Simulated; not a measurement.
CH$_{7}$AlS: geometry relaxation

- system: CH$_{7}$AlS
- method: RKS PBE0-D4/def2-SVP

The input holds or restrains some coordinates. It belongs to a series of runs on one base structure; here: pulled along the bonds that form and break, towards end B.

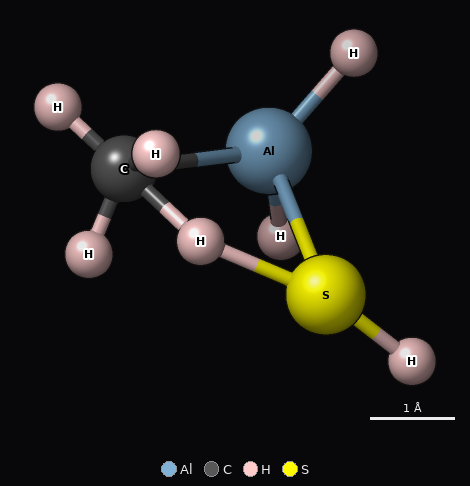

Figure 1. The structure as given in the input (ball-and-stick view, seen at a tilt). Sticks mark near contacts.

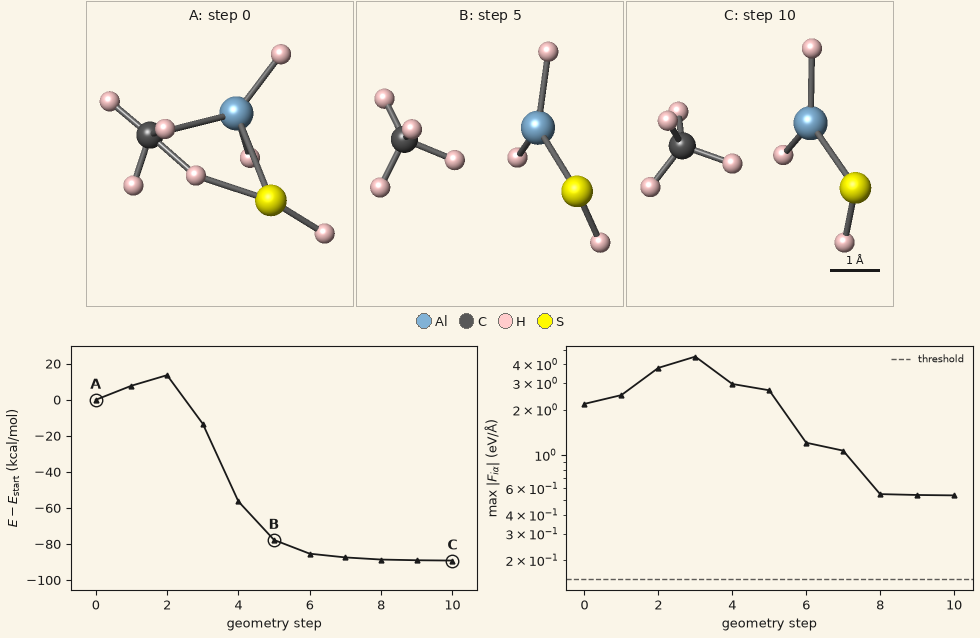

Figure 2. Frames of the restrained relaxation (ball-and-stick view, seen at a tilt) above the curves, on which the letters mark them (the first geometry is step 0 here and step 1 in the log).

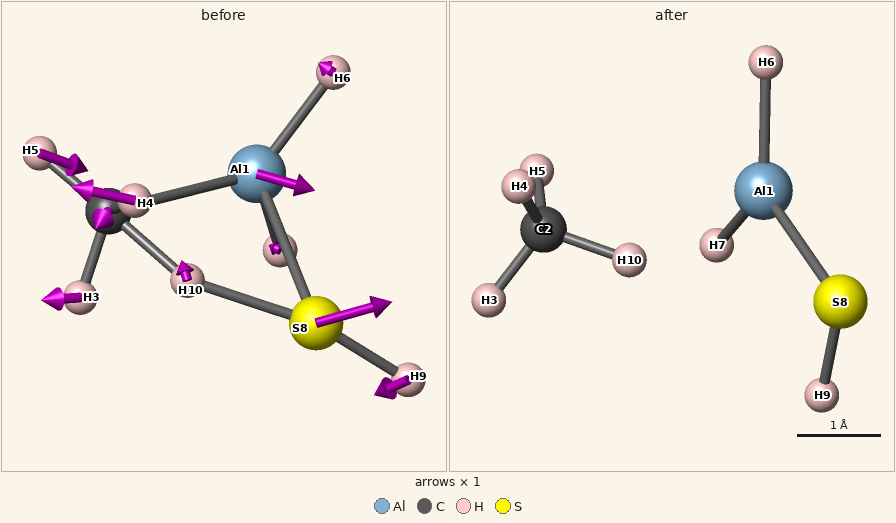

Figure 3. Before (left) and after (right) the restrained relaxation, at one scale (ball-and-stick view, seen at a tilt). The pink arrows give the displacements, at true length. The energy falls by 89.1 kcal/mol in 10 geometry steps. The largest force component goes from 2.2 to 0.54 eV/Å. S8 moves most after the best rigid fit: 0.96 Å. Largest moves by element: S 0.96 Å, H 0.81 Å, Al 0.74 Å, C 0.40 Å. Among the contacts that change: S8–H10 1.650 → 2.611 Å, Al1–C2 2.320 → 3.166 Å, Al1–S8 2.560 → 2.241 Å, C2–H10 1.352 → 1.109 Å. Among the angles that change: H5–C2–H10 171.5° → 111.8°, H4–C2–H10 62.8° → 108.5°, H3–C2–H10 71.6° → 108.9°. (Atoms are counted from 1 in the order of the input.)

These pictures come from the run below.

Input:
```yaml
crystal:
  periodic: [false, false, false]
  atoms:
    - { symbol: Al, position_ang: [0.0, 0.0, 0.0] }
    - { symbol: C, position_ang: [0.0, 0.0, 2.32] }
    - { symbol: H, position_ang: [-0.9996, -0.3092, 2.6905] }
    - { symbol: H, position_ang: [0.7676, -0.7111, 2.6905] }
    - { symbol: H, position_ang: [0.232, 1.0203, 2.6905] }
    - { symbol: H, position_ang: [1.351, 0.0, -0.78] }
    - { symbol: H, position_ang: [-1.351, 0.0, -0.78] }
    - { symbol: S, position_ang: [-0.3279, -2.4072, 0.8072] }
    - { symbol: H, position_ang: [-0.8871, -3.1733, -0.2225] }
    - { symbol: H, position_ang: [-0.1781, -1.3077, 2.0282] }
basis:
  gaussian: { orbitals: def2-SVP }
hamiltonian:
  xc: pbe0
  dispersion: d4
relax:
  f_tol: 0.15
  max_steps: 25
  restrain:
    - { distance: [0, 7], at: 2.26, k: 30.0 }
    - { distance: [9, 1], at: 1.11, k: 30.0 }
    - { distance: [0, 1], at: 3.17, k: 30.0 }
    - { distance: [9, 7], at: 2.6, k: 30.0 }
```

Launch command:
```bash
dft run input.yaml --threads 2 --pin off --max-ram 3072MiB --backend cpu --events-out ev --progress --plain --runs-dir out
```

The program's output:
```
The last accepted step is kept in [file] (removed where the run ends without a failure and the disk answers)
Engine: dft, aarch64-unknown-linux-gnu
Functional definition: PBE0
  parameter a = 0.25
  parameter kappa = 0.804
  parameter beta = 0.06672455060314922
  exchange = (1 - a)*pbe_x(kappa = kappa, mu = beta*pi^2/3) + a*exact_x
  correlation = pbe_c(beta = beta)
897 factors; integrals over basis functions are off by at most 2.9e-4 eV
mean field evaluation 1: about -18561.6692 eV, gradient 3.9e1 eV
mean field evaluation 2: about -18559.8523 eV, gradient 4.5e1 eV
mean field evaluation 4: about -18565.5739 eV, gradient 1.6e0 eV
mean field evaluation 8: about -18565.5901 eV, gradient 7.4e-2 eV
mean field evaluation 16: about -18565.5901 eV, gradient 4.9e-5 eV
mean field -18565.59006812 eV, -682.2728507943 hartree, gradient 4.9e-5 eV, S^2 0.000000; 0 other end points of the search recorded, 0 dependent functions left out
the calculation of the forces begins
reference -18565.59009769 eV, -682.2728518811 hartree; 21, 21 occupied and 64, 64 virtual orbitals, 897 factors
relax step   1: F+E_penalty+E_count = -18565.74616886 eV  Δ(F+E_penalty+E_count) = +0.000e0 eV  max|allowed force component| = 2.188e0 eV/Å  E_restraint = 26.60382195 eV  max|allowed force component, restraints' pulls added| = 2.619e1 eV/Å  Δτ_max = 0.0000 Å  (25 SCF iters, accepted)
  distance Al 0 - S 7 = 2.5600 Å
  distance H 9 - C 1 = 1.3516 Å
  distance Al 0 - C 1 = 2.3200 Å
  distance H 9 - S 7 = 1.6499 Å
these checks for a lower state are left out or cut short: starts, cluster_reference, orbital_swaps, neighbouring_geometries, increment
897 factors; integrals over basis functions are off by at most 3.3e-4 eV
mean field -18565.25490808 eV, -682.2605338902 hartree, gradient 7.7e-6 eV, S^2 0.000000; 0 other end points of the search recorded, 0 dependent functions left out
[... from here on the field's lines of each further geometry are left out, up to the last ...]
relax step   2: F+E_penalty+E_count = -18565.40738584 eV  Δ(F+E_penalty+E_count) = +3.388e-1 eV  max|allowed force component| = 2.503e0 eV/Å  E_restraint = 11.21271030 eV  max|allowed force component, restraints' pulls added| = 1.543e1 eV/Å  Δτ_max = 0.1950 Å  (32 SCF iters, accepted)
relax step   3: F+E_penalty+E_count = -18565.15328818 eV  Δ(F+E_penalty+E_count) = +2.541e-1 eV  max|allowed force component| = 3.795e0 eV/Å  E_restraint = 2.60997846 eV  max|allowed force component, restraints' pulls added| = 7.454e0 eV/Å  Δτ_max = 0.1948 Å  (27 SCF iters, accepted)
relax step   4: F+E_penalty+E_count = -18566.32064073 eV  Δ(F+E_penalty+E_count) = -1.167e0 eV  max|allowed force component| = 4.509e0 eV/Å  E_restraint = 0.24596581 eV  max|allowed force component, restraints' pulls added| = 2.539e0 eV/Å  Δτ_max = 0.1941 Å  (28 SCF iters, accepted)
relax step   5: F+E_penalty+E_count = -18568.19012807 eV  Δ(F+E_penalty+E_count) = -1.869e0 eV  max|allowed force component| = 2.968e0 eV/Å  E_restraint = 0.02357264 eV  max|allowed force component, restraints' pulls added| = 3.097e0 eV/Å  Δτ_max = 0.1951 Å  (28 SCF iters, accepted)
relax step   6: F+E_penalty+E_count = -18569.11542088 eV  Δ(F+E_penalty+E_count) = -9.253e-1 eV  max|allowed force component| = 2.694e0 eV/Å  E_restraint = 0.03681371 eV  max|allowed force component, restraints' pulls added| = 3.453e0 eV/Å  Δτ_max = 0.1948 Å  (27 SCF iters, accepted)
relax step   7: F+E_penalty+E_count = -18569.44591182 eV  Δ(F+E_penalty+E_count) = -3.305e-1 eV  max|allowed force component| = 1.208e0 eV/Å  E_restraint = 0.01986958 eV  max|allowed force component, restraints' pulls added| = 1.461e0 eV/Å  Δτ_max = 0.1948 Å  (26 SCF iters, accepted)
relax step   8: F+E_penalty+E_count = -18569.53572207 eV  Δ(F+E_penalty+E_count) = -8.981e-2 eV  max|allowed force component| = 1.070e0 eV/Å  E_restraint = 0.01321550 eV  max|allowed force component, restraints' pulls added| = 6.703e-1 eV/Å  Δτ_max = 0.2000 Å  (27 SCF iters, accepted)
relax step   9: F+E_penalty+E_count = -18569.58701142 eV  Δ(F+E_penalty+E_count) = -5.129e-2 eV  max|allowed force component| = 5.505e-1 eV/Å  E_restraint = 0.00721173 eV  max|allowed force component, restraints' pulls added| = 2.625e-1 eV/Å  Δτ_max = 0.2000 Å  (26 SCF iters, accepted)
relax step  10: F+E_penalty+E_count = -18569.60345091 eV  Δ(F+E_penalty+E_count) = -1.644e-2 eV  max|allowed force component| = 5.431e-1 eV/Å  E_restraint = 0.00766293 eV  max|allowed force component, restraints' pulls added| = 2.045e-1 eV/Å  Δτ_max = 0.2000 Å  (26 SCF iters, accepted)
the calculation of the forces begins
reference -18569.47323531 eV, -682.4155545567 hartree; 21, 21 occupied and 64, 64 virtual orbitals, 897 factors
relax step  11: F+E_penalty+E_count = -18569.61109659 eV  Δ(F+E_penalty+E_count) = -7.646e-3 eV  max|allowed force component| = 5.398e-1 eV/Å  E_restraint = 0.00733208 eV  max|allowed force component, restraints' pulls added| = 4.922e-2 eV/Å  Δτ_max = 0.0780 Å  (27 SCF iters, accepted)
  distance Al 0 - S 7 = 2.2410 Å
  distance H 9 - C 1 = 1.1088 Å
  distance Al 0 - C 1 = 3.1664 Å
  distance H 9 - S 7 = 2.6106 Å
897 factors; integrals over basis functions are off by at most 7.4e-4 eV
mean field evaluation 96: about -18569.4731 eV, gradient 1.5e-1 eV
mean field -18569.47320503 eV, -682.4155534439 hartree, gradient 4.8e-6 eV, S^2 0.000000; 1 other end points of the search recorded, 0 dependent functions left out
the calculation of the forces begins
reference -18569.47323531 eV, -682.4155545567 hartree; 21, 21 occupied and 64, 64 virtual orbitals, 897 factors
Total energy: -18569.61112687 eV, -682.4206219780 hartree
Atom 0 at     0.034600    -0.541435    -0.482127 Å, force    -0.028436    -0.539822     0.216601 eV/Å
Atom 1 at    -0.058023    -0.212499     2.665777 Å, force     0.053410    -0.081323    -0.141047 eV/Å
Atom 2 at    -1.000348    -0.221262     3.226735 Å, force    -0.030816     0.011793     0.020701 eV/Å
Atom 3 at     0.795192    -0.258214     3.355890 Å, force    -0.015045     0.002441    -0.010403 eV/Å
Atom 4 at     0.006563     0.725649     2.091238 Å, force    -0.009033    -0.002045    -0.012153 eV/Å
Atom 5 at     1.443337     0.164432    -0.602655 Å, force     0.007844     0.002256    -0.005162 eV/Å
Atom 6 at    -1.369110     0.156219    -0.717716 Å, force     0.023675    -0.001753     0.002593 eV/Å
Atom 7 at     0.062930    -2.736013    -0.029399 Å, force    -0.006219     0.359565    -0.365132 eV/Å
Atom 8 at    -1.283226    -2.862806    -0.068243 Å, force     0.021915     0.009301     0.012491 eV/Å
Atom 9 at    -0.025014    -1.102270     2.004899 Å, force    -0.017294     0.239588     0.281512 eV/Å
Dipole moment:    -0.190659     0.185098     0.062990 e Å
```

Trajectory as extended XYZ (Å, eV, eV/Å), 11 frames, from step=1 to step=11:
```
10
Properties=species:S:1:pos:R:3:forces:R:3 step=1 energy=-18565.74617
Al    0.0000    0.0000    0.0000   -0.2201  -2.1882   1.6376
C     0.0000    0.0000    2.3200   -0.6390   0.0215  -1.5794
H    -0.9996   -0.3092    2.6905    0.0055   0.6409   0.4877
H     0.7676   -0.7111    2.6905    0.5894   0.3571   0.8351
H     0.2320    1.0203    2.6905    0.1608  -0.5119   0.0274
H     1.3510    0.0000   -0.7800    0.4857   0.4640   0.0624
H    -1.3510    0.0000   -0.7800   -0.4893   0.6857   0.0071
S    -0.3279   -2.4072    0.8072    1.2133  -0.3449  -1.4971
H    -0.8871   -3.1733   -0.2225   -0.2191   0.6973   1.3255
H    -0.1781   -1.3077    2.0282   -0.8871   0.1785  -1.3064
10
Properties=species:S:1:pos:R:3:forces:R:3 step=2 energy=-18565.40739
Al   -0.0108   -0.1075   -0.1440   -0.1694  -2.5026   2.0578
C    -0.0056   -0.0048    2.4667   -0.4459  -0.7024  -2.4027
H    -1.0161   -0.3058    2.7112   -0.8627   0.4238   1.5229
H     0.7847   -0.7151    2.7143    1.1069   0.0086   1.8542
H     0.2376    1.0276    2.7052    0.2442   0.0466  -0.2364
H     1.3660    0.0048   -0.7874    0.8972   0.5800  -0.1676
H    -1.3693    0.0078   -0.7898   -1.1026   0.8907  -0.4015
S    -0.3023   -2.4401    0.6456    1.4931   1.3266   0.7646
H    -0.9074   -3.1889   -0.2395   -0.8683  -0.5478  -0.6967
H    -0.1699   -1.1662    2.1621   -0.2924   0.4765  -2.2945
10
Properties=species:S:1:pos:R:3:forces:R:3 step=3 energy=-18565.15329
Al   -0.0214   -0.2494   -0.2770   -0.1686  -2.2902   1.4110
C    -0.0092   -0.0017    2.6062    0.0432   0.1736  -0.9495
H    -1.0393   -0.2961    2.7593   -0.9774   0.4513   2.0823
H     0.8098   -0.7138    2.7687    1.0078   0.2045   2.4113
H     0.2442    1.0411    2.6945    0.2037   0.2811  -0.7759
H     1.3878    0.0191   -0.7926    0.8118   0.5986  -0.0878
H    -1.3989    0.0312   -0.8021   -1.1309   0.9969  -0.4504
S    -0.2673   -2.4676    0.4834    2.2017   1.9338   2.1590
H    -0.9342   -3.2158   -0.2806   -1.7253  -1.3986  -2.0046
H    -0.1646   -1.0352    2.2846   -0.2661  -0.9510  -3.7952
10
Properties=species:S:1:pos:R:3:forces:R:3 step=4 energy=-18566.32064
Al   -0.0362   -0.4125   -0.3811   -0.1847  -1.2151   0.4338
C    -0.0027    0.0211    2.7001   -0.1473  -1.4216   0.3400
H    -1.0504   -0.2631    2.8931   -0.1374   0.8148   2.3144
H     0.8287   -0.6885    2.9161    0.3088   0.8859   2.5392
H     0.2476    1.0701    2.6529    0.0925   0.1392  -1.2169
H     1.4096    0.0502   -0.7849    0.0971   0.2842   0.1597
H    -1.4381    0.0871   -0.8168   -0.3232   0.5642  -0.1385
S    -0.1843   -2.5539    0.3561    1.9424   0.9788   1.4678
H    -0.9954   -3.2429   -0.3562   -1.5647  -0.7517  -1.3907
H    -0.1719   -0.9558    2.2652   -0.0834  -0.2787  -4.5088
10
Properties=species:S:1:pos:R:3:forces:R:3 step=5 energy=-18568.19013
Al   -0.0495   -0.5111   -0.4158   -0.0516  -0.6489   0.0091
C    -0.0015    0.0176    2.7341   -0.5108  -2.9681   0.3940
H    -1.0415   -0.2227    3.0750    0.7822   0.9192   1.4686
H     0.8284   -0.6471    3.1068   -0.4816   1.2613   1.4343
H     0.2466    1.0704    2.5945   -0.0408  -0.1880  -0.8466
H     1.4016    0.0652   -0.7661   -0.2440   0.0504   0.2651
H    -1.4464    0.1185   -0.8200    0.0531   0.1495   0.0485
S    -0.0787   -2.6613    0.2527    0.8559   0.2113   0.2605
H    -1.0701   -3.2470   -0.4096   -0.6211   0.0896  -0.3397
H    -0.1819   -0.8707    2.0929    0.2586   1.1237  -2.6938
10
Properties=species:S:1:pos:R:3:forces:R:3 step=6 energy=-18569.11542
Al   -0.0575   -0.5705   -0.4174    0.1241  -0.3933  -0.1570
C    -0.0074   -0.0108    2.7352   -0.6567  -2.6945   0.1457
H    -1.0191   -0.1931    3.2078    1.1000   0.6957   0.3232
H     0.8140   -0.6109    3.2333   -0.7397   1.0754   0.2092
H     0.2389    1.0450    2.5526   -0.0861  -0.3267  -0.3454
H     1.3846    0.0706   -0.7333   -0.3209  -0.0492   0.2716
H    -1.4425    0.1253   -0.8120    0.1515  -0.0880   0.1301
S     0.0075   -2.7395    0.1813   -0.2647  -0.0045  -0.4657
H    -1.1273   -3.2199   -0.4214    0.3240   0.4091   0.2845
H    -0.1843   -0.7844    1.9183    0.3684   1.3759  -0.3962
10
Properties=species:S:1:pos:R:3:forces:R:3 step=7 energy=-18569.44591
Al   -0.0512   -0.6177   -0.4621    0.2823  -0.1691   0.2656
C    -0.0156   -0.0681    2.6757   -0.1974  -1.2083   0.9441
H    -0.9682   -0.1490    3.2637    0.5935   0.3940  -0.3830
H     0.7917   -0.5224    3.3195   -0.4692   0.6750  -0.5050
H     0.2131    0.9696    2.3749   -0.0634  -0.3671  -0.0492
H     1.3664    0.1355   -0.5564   -0.2945  -0.1683   0.0199
H    -1.4426    0.1031   -0.7559    0.0913  -0.1559  -0.0376
S     0.0456   -2.7825    0.1189   -0.6995   0.1041  -0.7494
H    -1.1906   -3.1253   -0.4019    0.6577   0.2504   0.3876
H    -0.1418   -0.8313    1.8680    0.0992   0.6452   0.1071
10
Properties=species:S:1:pos:R:3:forces:R:3 step=8 energy=-18569.53572
Al   -0.0404   -0.5530   -0.4305    0.1573  -1.0702   0.2596
C    -0.0241   -0.1246    2.6948   -0.0612  -0.2936  -0.3094
H    -0.9647   -0.1132    3.2733    0.2072   0.1477  -0.1067
H     0.8179   -0.4353    3.3431   -0.1882   0.2656  -0.2003
H     0.1669    0.8571    2.2162   -0.0152  -0.2079   0.3257
H     1.3627    0.1092   -0.5020    0.2991   0.3295   0.0015
H    -1.4356    0.0423   -0.7680   -0.3399   0.2459  -0.0843
S     0.0705   -2.7426    0.0487   -0.5581   0.2224  -0.5667
H    -1.2171   -3.0078   -0.3500    0.4876   0.1078   0.2463
H    -0.1293   -0.9204    1.9187    0.0114   0.2528   0.4343
10
Properties=species:S:1:pos:R:3:forces:R:3 step=9 energy=-18569.58701
Al    0.0355   -0.5735   -0.4803   -0.2604  -0.5505   0.3626
C    -0.0445   -0.1763    2.6587   -0.0306  -0.1480  -0.1003
H    -0.9594   -0.1179    3.2622   -0.0167  -0.0145  -0.0096
H     0.8169   -0.3881    3.3041    0.0292  -0.0057   0.0286
H     0.1199    0.7895    2.1623   -0.0074   0.0362  -0.0892
H     1.3793    0.2415   -0.4721    0.1606  -0.0331  -0.0679
H    -1.3911    0.0516   -0.7605   -0.0052   0.0395  -0.0710
S     0.0605   -2.7629    0.0046    0.0770   0.3060  -0.3935
H    -1.2711   -2.9354   -0.1716    0.0671   0.0748   0.0112
H    -0.1391   -1.0166    1.9371   -0.0135   0.2952   0.3290
10
Properties=species:S:1:pos:R:3:forces:R:3 step=10 energy=-18569.60345
Al    0.0088   -0.5546   -0.4776   -0.0467  -0.5431   0.2180
C    -0.0337   -0.1963    2.6684    0.1699  -0.1688  -0.0010
H    -1.0024   -0.2371    3.1833   -0.0052   0.0200  -0.0042
H     0.7861   -0.2550    3.4062   -0.1512   0.0175  -0.1566
H     0.0506    0.7594    2.1272   -0.0097  -0.0211  -0.0242
H     1.4107    0.1677   -0.5427    0.0314   0.0111  -0.0235
H    -1.3945    0.1270   -0.7702    0.0467  -0.0121   0.0177
S     0.0383   -2.7484   -0.0162    0.0226   0.3903  -0.3758
H    -1.3024   -2.8777   -0.1230   -0.0197  -0.0124   0.0213
H     0.0456   -1.0731    1.9890   -0.0381   0.3186   0.3282
10
Properties=species:S:1:pos:R:3:forces:R:3 step=11 energy=-18569.61110
Al    0.0346   -0.5414   -0.4821   -0.0284  -0.5398   0.2166
C    -0.0580   -0.2125    2.6658    0.0534  -0.0813  -0.1410
H    -1.0003   -0.2213    3.2267   -0.0308   0.0118   0.0207
H     0.7952   -0.2582    3.3559   -0.0150   0.0024  -0.0104
H     0.0066    0.7256    2.0912   -0.0090  -0.0020  -0.0122
H     1.4433    0.1644   -0.6027    0.0078   0.0023  -0.0052
H    -1.3691    0.1562   -0.7177    0.0237  -0.0018   0.0026
S     0.0629   -2.7360   -0.0294   -0.0062   0.3596  -0.3651
H    -1.2832   -2.8628   -0.0682    0.0219   0.0093   0.0125
H    -0.0250   -1.1023    2.0049   -0.0173   0.2396   0.2815
```

Key numbers:

```csv
quantity,value
outcome,converged under the restraints of the input
total energy,−18569.6111 eV
mean-field energy,−18569.4732 eV
"largest force (length of the vector) at the end, held atoms and coordinates included",0.582 eV/Å
hardware,"2 threads of Arm Neoverse V1, 24 GiB of memory available, shared host"
wall time,21 s (CPU time 41 s)
peak memory,0.16 GiB
```
